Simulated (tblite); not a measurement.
**Geometry relaxation, with input and output: C$_{6}$H$_{7}$FN**

C$_{6}$H$_{7}$FN, multiplicity 2, computed with GFN2-xTB geometry optimisation, gas phase (tblite 0.8.0).

It belongs to a series of runs on one base structure; here: H added to aryl C.

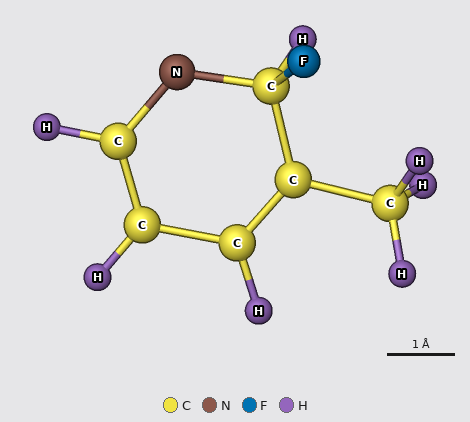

**Figure 1.** The starting structure (ball-and-stick view, seen at a tilt). Bond lengths as drawn: C–C 1.30 to 1.49 Å, C–F 1.41 Å, C–H 1.06 to 1.13 Å and C–N 1.40 to 1.42 Å.

### Input
```
{"job": {"kind": "relax", "xc": "GFN2-xTB", "basis": "xTB"}, "charge": 0, "multiplicity": 2}
C     -1.958200    -0.325900    -0.362700
C     -0.506000    -0.098900    -0.104500
C     -0.008700     1.052800    -0.456900
C      1.391300     1.346300    -0.241600
C      2.095600     0.377900     0.346900
N      1.586200    -0.868800     0.733500
C      0.218900    -1.211100     0.540700
F     -0.378200    -1.581800     1.760000
H     -2.311300    -0.980900     0.461800
H     -2.557600     0.600000    -0.332700
H     -2.097900    -0.884800    -1.307300
H     -0.610500     1.829200    -0.926300
H      1.777600     2.291500    -0.524200
H      3.153000     0.588300     0.506800
H      0.201400    -2.125900    -0.115400
```

The first line tells a small driver script what to run in tblite; the rest is the geometry in Å.

Command:
```bash
OMP_NUM_THREADS=1 python <driver script> task.json out
```

### The program's output
```
step      E/eV     max force
  0    -652.39143    4.485
  1    -652.86973    1.747
  2    -652.95628    0.857
  3    -653.03085    0.744
  4    -653.07207    0.409
  5    -653.09613    0.351
  6    -653.10856    0.333
  7    -653.11849    0.258
  8    -653.12468    0.182
  9    -653.12788    0.140
 10    -653.12981    0.121
 11    -653.13144    0.111
 12    -653.13252    0.076
 13    -653.13308    0.062
 14    -653.13348    0.060
 15    -653.13392    0.061
 16    -653.13435    0.050
 17    -653.13463    0.039
 18    -653.13482    0.044
 19    -653.13504    0.047
 20    -653.13534    0.047
 21    -653.13571    0.059
 22    -653.13609    0.050
 23    -653.13639    0.043
 24    -653.13660    0.034
 25    -653.13672    0.025
 26    -653.13680    0.023
 27    -653.13688    0.028
 28    -653.13699    0.033
 29    -653.13712    0.031
 30    -653.13723    0.027
 31    -653.13734    0.029
 32    -653.13750    0.039
 33    -653.13778    0.052
 34    -653.13826    0.075
 35    -653.13899    0.083
 36    -653.13993    0.070
 37    -653.14090    0.054
 38    -653.14153    0.051
 39    -653.14189    0.062
 40    -653.14198    0.062
 41    -653.14233    0.040
 42    -653.14250    0.033
 43    -653.14277    0.032
 44    -653.14290    0.039
 45    -653.14326    0.063
 46    -653.14359    0.065
 47    -653.14400    0.044
 48    -653.14427    0.040
 49    -653.14455    0.041
 50    -653.14485    0.042
 51    -653.14514    0.054
 52    -653.14538    0.042
 53    -653.14558    0.033
 54    -653.14568    0.030
 55    -653.14576    0.017
 56    -653.14579    0.012
 57    -653.14582    0.012
 58    -653.14584    0.012
 59    -653.14586    0.010
 60    -653.14588    0.009
```

### Trajectory as extended XYZ (Å, eV, eV/Å), 15 of the 61 frames kept, from step=0 to step=60
```
15
Properties=species:S:1:pos:R:3:forces:R:3 step=0 energy=-652.39143
C    -1.9582   -0.3259   -0.3627   -0.7150  -0.9080   0.6730
C    -0.5060   -0.0989   -0.1045   -2.9870  -1.5810   0.0430
C    -0.0087    1.0528   -0.4569    2.3620   2.9900  -0.7310
C     1.3913    1.3463   -0.2416   -2.6960   0.4880  -0.8400
C     2.0956    0.3779    0.3469    0.2090  -4.2020   1.5550
N     1.5862   -0.8688    0.7335    1.8410   2.5230  -0.2730
C     0.2189   -1.2111    0.5407    1.4890   0.6760  -0.2890
F    -0.3782   -1.5818    1.7600    0.3070   0.0380  -0.5500
H    -2.3113   -0.9809    0.4618   -0.1500   0.2760  -0.5330
H    -2.5576    0.6000   -0.3327    0.4070  -0.4780  -0.3040
H    -2.0979   -0.8848   -1.3073   -0.0770   0.4340   0.3890
H    -0.6105    1.8292   -0.9263    0.0010  -0.2830   0.1320
H     1.7776    2.2915   -0.5242    0.3380   0.5100  -0.0770
H     3.1530    0.5883    0.5068   -0.1930  -0.7550   0.3190
H     0.2014   -2.1259   -0.1154   -0.1340   0.2720   0.4860
15
Properties=species:S:1:pos:R:3:forces:R:3 step=4 energy=-653.07207
C    -1.9991   -0.3604   -0.3409    0.2570  -0.0460   0.1130
C    -0.5625   -0.0847   -0.1172    0.0340  -0.3490   0.1320
C     0.0015    1.0938   -0.4751    0.1830   0.3490  -0.1100
C     1.3578    1.3394   -0.2498   -0.2970   0.0820  -0.1930
C     2.0934    0.3139    0.3612    0.2840   0.0270   0.0670
N     1.6454   -0.8341    0.7528   -0.2080   0.0520  -0.0960
C     0.2846   -1.1553    0.5133   -0.1960  -0.0430   0.0760
F    -0.3325   -1.5704    1.7162    0.2570   0.1940  -0.0360
H    -2.3511   -0.9964    0.4584   -0.3100  -0.1800   0.0710
H    -2.5437    0.5738   -0.3560   -0.2350   0.0610  -0.0670
H    -2.1166   -0.8671   -1.2941   -0.1910  -0.1230  -0.1060
H    -0.6233    1.8408   -0.9312   -0.0750   0.2430  -0.0740
H     1.7934    2.2937   -0.5182    0.0370  -0.2380   0.1180
H     3.1379    0.5196    0.5365    0.2200  -0.2460   0.1910
H     0.2104   -2.0987   -0.0777    0.2400   0.2170  -0.0850
15
Properties=species:S:1:pos:R:3:forces:R:3 step=9 energy=-653.12788
C    -2.0084   -0.3741   -0.3323   -0.0760   0.0080  -0.0460
C    -0.5713   -0.0797   -0.1192   -0.0790   0.0030   0.0220
C    -0.0066    1.1084   -0.4863    0.0510  -0.0360   0.0280
C     1.3545    1.3311   -0.2613    0.0690   0.0180   0.0180
C     2.1107    0.3167    0.3617   -0.0040  -0.0310  -0.0170
N     1.6416   -0.8213    0.7464    0.0410  -0.0420   0.0530
C     0.2846   -1.1400    0.5130    0.0220   0.0540  -0.0380
F    -0.2923   -1.5429    1.7259    0.0230   0.0180  -0.0280
H    -2.3994   -1.0163    0.4544    0.0130   0.0120  -0.0100
H    -2.5687    0.5566   -0.3670   -0.1070  -0.0130   0.0120
H    -2.1473   -0.8807   -1.2892   -0.0210  -0.0770   0.0000
H    -0.6280    1.8746   -0.9377    0.1160  -0.0480   0.0610
H     1.8102    2.2747   -0.5048    0.0310   0.0500  -0.0270
H     3.1641    0.4706    0.5708   -0.0760   0.0340  -0.0260
H     0.2520   -2.0696   -0.0964   -0.0030   0.0510  -0.0030
15
Properties=species:S:1:pos:R:3:forces:R:3 step=13 energy=-653.13308
C    -2.0186   -0.3744   -0.3370    0.0200  -0.0070   0.0170
C    -0.5793   -0.0768   -0.1175    0.0220   0.0140  -0.0110
C     0.0004    1.1047   -0.4822   -0.0070   0.0230   0.0090
C     1.3624    1.3307   -0.2606   -0.0030  -0.0130   0.0050
C     2.1138    0.3136    0.3605    0.0200   0.0110   0.0090
N     1.6426   -0.8218    0.7490   -0.0110   0.0240  -0.0100
C     0.2844   -1.1343    0.5116   -0.0070  -0.0010   0.0070
F    -0.2856   -1.5371    1.7260   -0.0220  -0.0320  -0.0210
H    -2.4040   -1.0167    0.4522    0.0080   0.0010   0.0190
H    -2.5908    0.5507   -0.3675   -0.0300  -0.0410  -0.0350
H    -2.1552   -0.8950   -1.2881   -0.0010   0.0020   0.0160
H    -0.6113    1.8753   -0.9303    0.0120   0.0420  -0.0050
H     1.8168    2.2769   -0.5067   -0.0070  -0.0370  -0.0020
H     3.1629    0.4715    0.5720    0.0430   0.0160  -0.0030
H     0.2572   -2.0590   -0.1033   -0.0380  -0.0010   0.0060
15
Properties=species:S:1:pos:R:3:forces:R:3 step=17 energy=-653.13463
C    -2.0191   -0.3763   -0.3357   -0.0130  -0.0090  -0.0020
C    -0.5801   -0.0728   -0.1180   -0.0230   0.0170   0.0140
C     0.0019    1.1084   -0.4793   -0.0100   0.0080  -0.0090
C     1.3649    1.3285   -0.2591    0.0040   0.0120  -0.0040
C     2.1186    0.3142    0.3617   -0.0140  -0.0090   0.0030
N     1.6421   -0.8195    0.7499    0.0060  -0.0230   0.0140
C     0.2835   -1.1311    0.5108   -0.0030   0.0030  -0.0080
F    -0.2885   -1.5421    1.7212   -0.0150   0.0000   0.0090
H    -2.4024   -1.0167    0.4565    0.0230   0.0010   0.0160
H    -2.6045    0.5401   -0.3754    0.0190  -0.0010  -0.0060
H    -2.1571   -0.9010   -1.2841    0.0270  -0.0260   0.0090
H    -0.6024    1.8845   -0.9282   -0.0090   0.0220   0.0020
H     1.8190    2.2720   -0.5089    0.0220   0.0220  -0.0110
H     3.1693    0.4751    0.5710   -0.0190  -0.0190  -0.0020
H     0.2504   -2.0552   -0.1044    0.0050   0.0030  -0.0240
15
Properties=species:S:1:pos:R:3:forces:R:3 step=21 energy=-653.13571
C    -2.0201   -0.3799   -0.3342    0.0430   0.0130   0.0100
C    -0.5835   -0.0651   -0.1148    0.0440  -0.0110  -0.0110
C     0.0009    1.1149   -0.4789    0.0160   0.0100   0.0200
C     1.3666    1.3298   -0.2593   -0.0120  -0.0020  -0.0010
C     2.1171    0.3122    0.3630   -0.0160   0.0060  -0.0140
N     1.6405   -0.8216    0.7525   -0.0410   0.0360  -0.0230
C     0.2807   -1.1288    0.5096   -0.0150   0.0040   0.0090
F    -0.2949   -1.5456    1.7180    0.0100   0.0110  -0.0340
H    -2.3948   -1.0165    0.4652   -0.0080   0.0090   0.0000
H    -2.6097    0.5325   -0.3836   -0.0070   0.0060  -0.0020
H    -2.1495   -0.9145   -1.2782    0.0170  -0.0260   0.0160
H    -0.5989    1.8973   -0.9257   -0.0020  -0.0280   0.0160
H     1.8261    2.2718   -0.5133   -0.0100  -0.0410   0.0100
H     3.1686    0.4714    0.5699   -0.0190  -0.0180   0.0040
H     0.2466   -2.0499   -0.1121    0.0020   0.0320   0.0010
15
Properties=species:S:1:pos:R:3:forces:R:3 step=26 energy=-653.13680
C    -2.0161   -0.3815   -0.3317   -0.0110   0.0000  -0.0030
C    -0.5829   -0.0582   -0.1140   -0.0060  -0.0030   0.0070
C     0.0010    1.1221   -0.4747   -0.0010  -0.0030  -0.0030
C     1.3673    1.3307   -0.2596    0.0050   0.0020  -0.0030
C     2.1138    0.3113    0.3616    0.0110  -0.0050   0.0030
N     1.6338   -0.8195    0.7532    0.0130  -0.0080   0.0090
C     0.2763   -1.1243    0.5074    0.0060  -0.0070  -0.0010
F    -0.3017   -1.5482    1.7106   -0.0040  -0.0010  -0.0050
H    -2.3878   -1.0122    0.4738   -0.0120   0.0150   0.0130
H    -2.6144    0.5242   -0.3935    0.0000   0.0110  -0.0150
H    -2.1371   -0.9334   -1.2667    0.0010  -0.0110  -0.0030
H    -0.5976    1.9052   -0.9197   -0.0190  -0.0050   0.0060
H     1.8329    2.2671   -0.5167    0.0010   0.0160  -0.0010
H     3.1651    0.4640    0.5695    0.0160   0.0040   0.0020
H     0.2429   -2.0395   -0.1215    0.0000  -0.0060  -0.0080
15
Properties=species:S:1:pos:R:3:forces:R:3 step=30 energy=-653.13723
C    -2.0165   -0.3814   -0.3311    0.0100   0.0020   0.0040
C    -0.5835   -0.0564   -0.1130    0.0130  -0.0020   0.0080
C     0.0009    1.1238   -0.4722    0.0070   0.0000  -0.0050
C     1.3692    1.3309   -0.2605   -0.0080  -0.0010   0.0030
C     2.1161    0.3105    0.3611   -0.0140   0.0050   0.0040
N     1.6340   -0.8192    0.7552   -0.0070   0.0030  -0.0170
C     0.2765   -1.1235    0.5054   -0.0020  -0.0080   0.0080
F    -0.3058   -1.5503    1.7054    0.0150  -0.0120  -0.0020
H    -2.3899   -1.0028    0.4808   -0.0130   0.0100   0.0110
H    -2.6157    0.5228   -0.4043    0.0070   0.0070  -0.0250
H    -2.1312   -0.9456   -1.2596   -0.0150  -0.0050   0.0000
H    -0.6036    1.9048   -0.9137    0.0180   0.0100   0.0060
H     1.8350    2.2682   -0.5175   -0.0120  -0.0120   0.0050
H     3.1682    0.4619    0.5703   -0.0170   0.0060  -0.0080
H     0.2419   -2.0359   -0.1282    0.0170  -0.0030   0.0070
15
Properties=species:S:1:pos:R:3:forces:R:3 step=34 energy=-653.13826
C    -2.0157   -0.3796   -0.3294   -0.0370   0.0030  -0.0160
C    -0.5817   -0.0565   -0.1086   -0.0580  -0.0100  -0.0460
C     0.0017    1.1239   -0.4693   -0.0500  -0.0150   0.0320
C     1.3692    1.3312   -0.2602   -0.0110   0.0010   0.0150
C     2.1157    0.3112    0.3614    0.0050  -0.0020  -0.0200
N     1.6349   -0.8194    0.7530    0.0120  -0.0170   0.0280
C     0.2783   -1.1265    0.5032    0.0070   0.0200  -0.0380
F    -0.3055   -1.5615    1.6966    0.0140  -0.0320   0.0440
H    -2.4032   -0.9747    0.4983    0.0210   0.0410  -0.0450
H    -2.6103    0.5262   -0.4384    0.0450  -0.0300   0.0060
H    -2.1280   -0.9694   -1.2446    0.0080   0.0080   0.0660
H    -0.6095    1.9058   -0.8991    0.0330   0.0210  -0.0210
H     1.8324    2.2687   -0.5158    0.0150   0.0230  -0.0050
H     3.1680    0.4625    0.5682   -0.0080   0.0060   0.0020
H     0.2494   -2.0338   -0.1374    0.0030  -0.0170  -0.0020
15
Properties=species:S:1:pos:R:3:forces:R:3 step=39 energy=-653.14189
C    -2.0202   -0.3743   -0.3275    0.0420  -0.0040  -0.0020
C    -0.5875   -0.0565   -0.1045    0.0320   0.0170   0.0200
C    -0.0069    1.1306   -0.4452    0.0190   0.0200  -0.0080
C     1.3647    1.3332   -0.2536    0.0060   0.0080   0.0140
C     2.1152    0.3103    0.3569   -0.0040  -0.0010   0.0160
N     1.6342   -0.8194    0.7520    0.0010  -0.0010  -0.0130
C     0.2816   -1.1329    0.4878    0.0030  -0.0130   0.0040
F    -0.2995   -1.6103    1.6680    0.0090   0.0160  -0.0250
H    -2.4406   -0.8619    0.5510   -0.0130   0.0060   0.0050
H    -2.5872    0.5226   -0.5614   -0.0090   0.0150   0.0170
H    -2.1125   -1.0682   -1.1647   -0.0380  -0.0480  -0.0090
H    -0.6145    1.9257   -0.8546   -0.0070  -0.0020  -0.0310
H     1.8302    2.2698   -0.5126   -0.0170   0.0000   0.0130
H     3.1672    0.4636    0.5624    0.0000  -0.0030   0.0040
H     0.2714   -2.0242   -0.1759   -0.0240  -0.0110  -0.0070
15
Properties=species:S:1:pos:R:3:forces:R:3 step=43 energy=-653.14277
C    -2.0178   -0.3737   -0.3288   -0.0150  -0.0050   0.0090
C    -0.5851   -0.0563   -0.1031   -0.0140  -0.0130  -0.0260
C    -0.0070    1.1330   -0.4420   -0.0030  -0.0170  -0.0080
C     1.3638    1.3351   -0.2490    0.0000   0.0090   0.0090
C     2.1149    0.3107    0.3586    0.0020   0.0070   0.0050
N     1.6361   -0.8212    0.7492    0.0090  -0.0110  -0.0220
C     0.2840   -1.1359    0.4838   -0.0020   0.0070  -0.0090
F    -0.2955   -1.6173    1.6616   -0.0090   0.0070   0.0090
H    -2.4493   -0.8378    0.5574    0.0150  -0.0030   0.0230
H    -2.5796    0.5228   -0.5790    0.0040  -0.0030  -0.0110
H    -2.1179   -1.0891   -1.1486    0.0010   0.0070   0.0120
H    -0.6160    1.9267   -0.8537    0.0070  -0.0140  -0.0130
H     1.8262    2.2724   -0.5085    0.0110   0.0170   0.0160
H     3.1671    0.4646    0.5625    0.0030  -0.0020   0.0110
H     0.2717   -2.0262   -0.1824   -0.0100   0.0140  -0.0060
15
Properties=species:S:1:pos:R:3:forces:R:3 step=47 energy=-653.14400
C    -2.0182   -0.3751   -0.3263   -0.0140   0.0100   0.0030
C    -0.5845   -0.0573   -0.1082    0.0030  -0.0010   0.0010
C    -0.0066    1.1344   -0.4393    0.0030  -0.0040  -0.0140
C     1.3627    1.3420   -0.2369   -0.0060  -0.0110  -0.0010
C     2.1149    0.3137    0.3639    0.0030  -0.0210  -0.0310
N     1.6400   -0.8271    0.7345   -0.0230   0.0150   0.0090
C     0.2860   -1.1377    0.4721   -0.0130  -0.0200   0.0030
F    -0.2935   -1.6281    1.6487    0.0240   0.0260  -0.0260
H    -2.4581   -0.7891    0.5815    0.0280   0.0110   0.0090
H    -2.5673    0.5150   -0.6230   -0.0200  -0.0140  -0.0100
H    -2.1251   -1.1328   -1.1066    0.0170   0.0270   0.0180
H    -0.6152    1.9267   -0.8537    0.0000   0.0020  -0.0110
H     1.8249    2.2810   -0.4942   -0.0100  -0.0100   0.0360
H     3.1678    0.4635    0.5674   -0.0040   0.0120   0.0140
H     0.2677   -2.0209   -0.2019    0.0110  -0.0220  -0.0010
15
Properties=species:S:1:pos:R:3:forces:R:3 step=51 energy=-653.14514
C    -2.0200   -0.3729   -0.3219    0.0390   0.0140  -0.0050
C    -0.5841   -0.0591   -0.1159    0.0060   0.0130  -0.0120
C    -0.0057    1.1330   -0.4428   -0.0040   0.0180  -0.0070
C     1.3605    1.3451   -0.2264    0.0110  -0.0150  -0.0440
C     2.1152    0.3124    0.3624   -0.0090   0.0030   0.0210
N     1.6401   -0.8316    0.7209    0.0270  -0.0280   0.0030
C     0.2861   -1.1422    0.4586    0.0240   0.0140  -0.0220
F    -0.2866   -1.6307    1.6356   -0.0250  -0.0200   0.0290
H    -2.4570   -0.7433    0.6050   -0.0150   0.0110   0.0210
H    -2.5626    0.5041   -0.6619   -0.0360   0.0270   0.0160
H    -2.1305   -1.1627   -1.0653   -0.0010  -0.0460  -0.0280
H    -0.6123    1.9247   -0.8605   -0.0100   0.0130   0.0010
H     1.8205    2.2885   -0.4680   -0.0050   0.0150   0.0180
H     3.1659    0.4665    0.5767   -0.0170  -0.0060  -0.0030
H     0.2660   -2.0237   -0.2184    0.0130  -0.0120   0.0120
15
Properties=species:S:1:pos:R:3:forces:R:3 step=56 energy=-653.14579
C    -2.0191   -0.3717   -0.3215   -0.0020  -0.0050   0.0000
C    -0.5823   -0.0588   -0.1211    0.0010  -0.0030  -0.0050
C    -0.0054    1.1347   -0.4458    0.0040  -0.0040  -0.0100
C     1.3609    1.3446   -0.2279   -0.0020   0.0060   0.0090
C     2.1141    0.3116    0.3635    0.0020   0.0010  -0.0060
N     1.6423   -0.8358    0.7157   -0.0070   0.0090   0.0030
C     0.2880   -1.1440    0.4523   -0.0040  -0.0010  -0.0010
F    -0.2869   -1.6336    1.6305   -0.0070   0.0030  -0.0090
H    -2.4568   -0.7205    0.6146    0.0000   0.0000  -0.0010
H    -2.5644    0.4998   -0.6750    0.0060  -0.0020   0.0050
H    -2.1315   -1.1789   -1.0478   -0.0070  -0.0020   0.0030
H    -0.6130    1.9268   -0.8622    0.0020   0.0040   0.0080
H     1.8184    2.2932   -0.4543    0.0040   0.0000  -0.0010
H     3.1635    0.4670    0.5804    0.0030   0.0000  -0.0010
H     0.2678   -2.0263   -0.2232    0.0050  -0.0070   0.0040
15
Properties=species:S:1:pos:R:3:forces:R:3 step=60 energy=-653.14588
C    -2.0193   -0.3723   -0.3213    0.0030   0.0020   0.0010
C    -0.5819   -0.0597   -0.1241    0.0010   0.0010  -0.0010
C    -0.0048    1.1343   -0.4475   -0.0010   0.0030   0.0080
C     1.3607    1.3457   -0.2265    0.0030  -0.0030  -0.0060
C     2.1142    0.3120    0.3630   -0.0020   0.0000   0.0050
N     1.6418   -0.8352    0.7147    0.0010  -0.0030   0.0050
C     0.2880   -1.1445    0.4501    0.0030   0.0000  -0.0040
F    -0.2885   -1.6345    1.6272   -0.0050   0.0050   0.0000
H    -2.4572   -0.7133    0.6175    0.0040  -0.0030   0.0020
H    -2.5630    0.4981   -0.6791    0.0000   0.0000  -0.0040
H    -2.1336   -1.1847   -1.0413   -0.0080   0.0010   0.0000
H    -0.6123    1.9283   -0.8605   -0.0010  -0.0020   0.0010
H     1.8186    2.2945   -0.4511   -0.0020   0.0020  -0.0020
H     3.1636    0.4671    0.5810   -0.0020  -0.0010  -0.0020
H     0.2694   -2.0279   -0.2240    0.0050  -0.0020  -0.0040
```

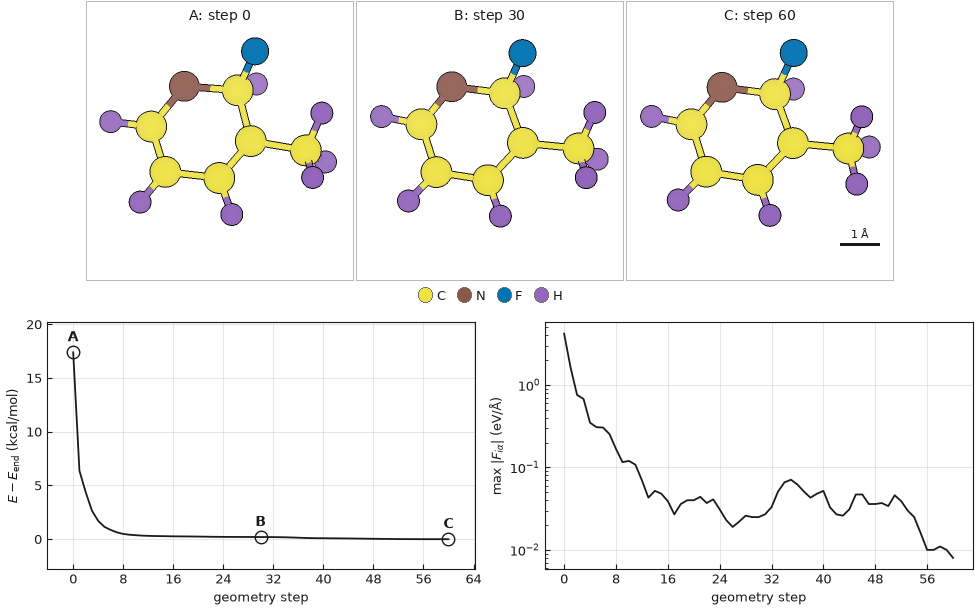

**Figure 2.** Frames of the relaxation (ball-and-stick view, seen at a tilt) above the curves, on which the letters mark them (steps are counted from 0).

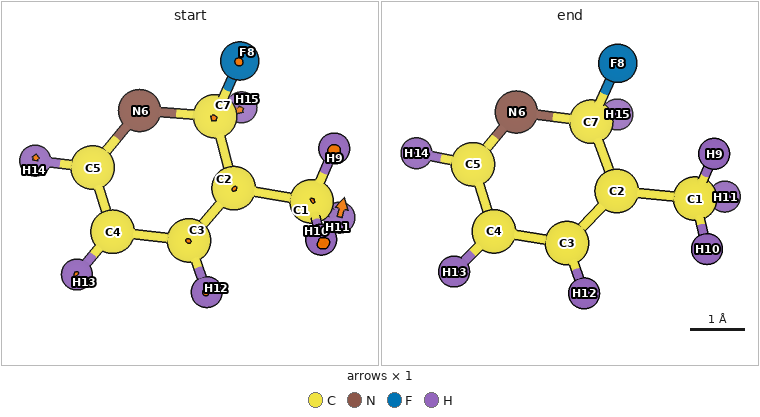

**Figure 3.** Before (left) and after (right) the relaxation, at one scale (ball-and-stick view, seen at a tilt). The orange arrows give the displacements, at true length. The energy falls by 17.4 kcal/mol in 60 geometry steps. The largest force component goes from 4.2 to 0.008 eV/Å. The largest move after the best rigid fit is that of H11, 0.40 Å. Largest moves by element: H 0.40 Å, F 0.17 Å, C 0.13 Å, N 0.07 Å. Among the contacts that change: C5–N6 1.401 → 1.290 Å, C4–C5 1.334 → 1.408 Å, C2–C3 1.303 → 1.365 Å, C3–C4 1.447 → 1.399 Å. Among the angles that change: C3–C2–C7 126.6° → 118.5°, C2–C7–N6 110.5° → 117.9°, C1–C2–C3 117.3° → 124.2°. (Atoms are counted from 1 in the order of the input.)

### Summary

- outcome: converged
- total energy: −653.1459 eV
- hardware: 1 CPU thread, shared host
- peak memory: 0.18 GiB

Time and hardware: the GFN2-xTB geometry optimisation behind this (15 atoms in its input) took 0.29 s (wall time) on one thread of Arm Neoverse V2. The machine was shared with other jobs.
